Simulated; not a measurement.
# Band structure of 1T-PtS₂ bilayer in an electric field

1T-PtS₂ bilayer, with a = 3.560 Å in the plane. Computed with PBE (a plane-wave cutoff of 420 eV and 18 × 18 × 1 k-points). The field stands at right angles to the layer. Each panel has its zero at its own valence-band top.

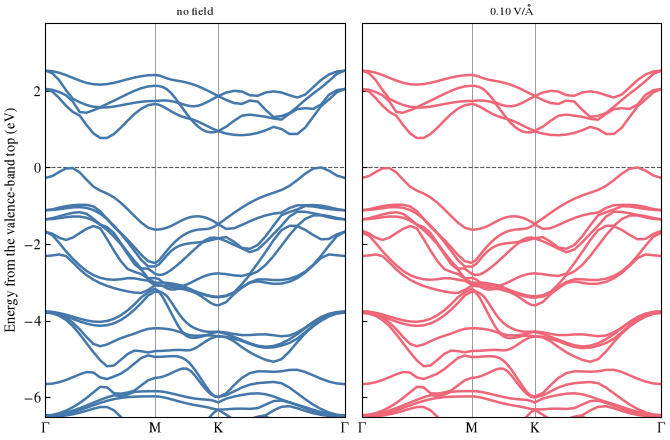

| field | gap on the path (eV) | smallest vertical gap (eV) | valence top | conduction bottom |
| --- | --- | --- | --- | --- |
| no field | 0.77 | 1.20 | between Γ and K (about 19 % of the way from Γ) | between M and Γ (about 50 % of the way from M) |
| 0.10 V/Å | 0.77 | 1.20 | between Γ and K (about 19 % of the way from Γ) | between M and Γ (about 50 % of the way from M) |

The gap on this path changes by less than 0.01 eV. Spin–orbit coupling is left out.

Measured cost of the runs behind these results (PBE-D3(BJ), PtS2, 6 atoms, k-mesh 18×18×1, cutoff 420 eV), all on 4 threads of Intel Xeon Platinum 8488C (Sapphire Rapids), shared host:

| run | wall time |
| --- | --- |
| SCF, bands and DOS | 22 s |
| SCF and bands | 12 s |
